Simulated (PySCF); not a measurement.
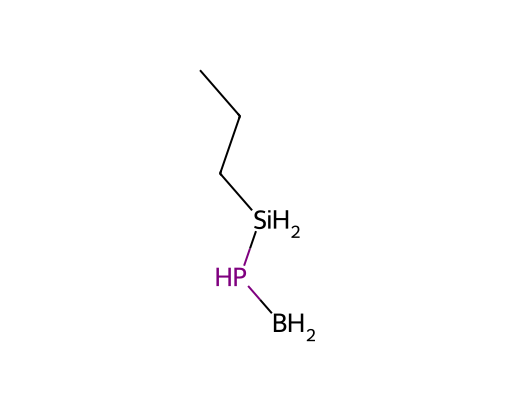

Structural formula above. The geometry was computed by an optimisation with PBE0-D3(BJ)/def2-SVP. No frequency run is at hand to confirm it as a minimum.

What does the molecule look like in three dimensions?

The molecule is C3H12BPSi. SMILES: `BP[SiH2]CCC`. It has no ring. Among its groups: Si–H bond, B–H bond. The point group is C1. Coordination: 1 B trigonal planar; 1 P trigonal pyramidal; 1 Si tetrahedral; 3 C tetrahedral.

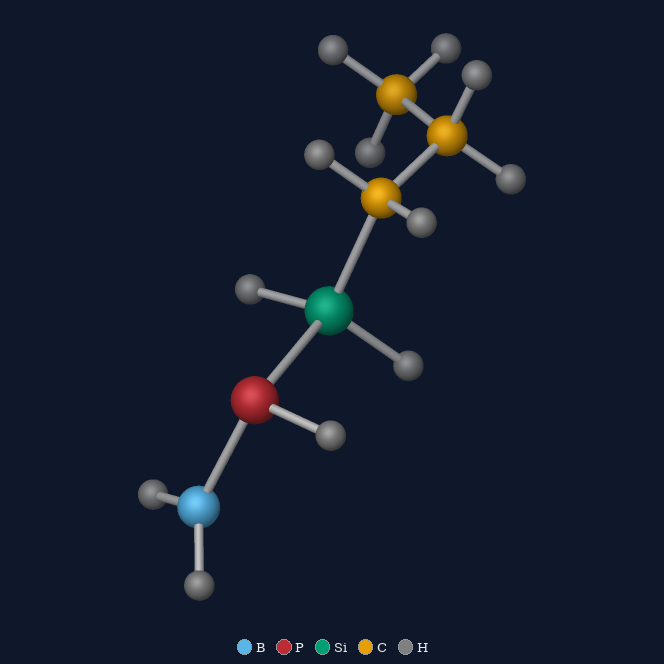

Run time: the PBE0-D3(BJ)/def2-SVP geometry optimisation behind this (18 atoms in its input) needed 97 s of wall time on one thread of Arm Neoverse V1, with a peak memory of 0.6 GiB. The host was shared, so the time is rough.
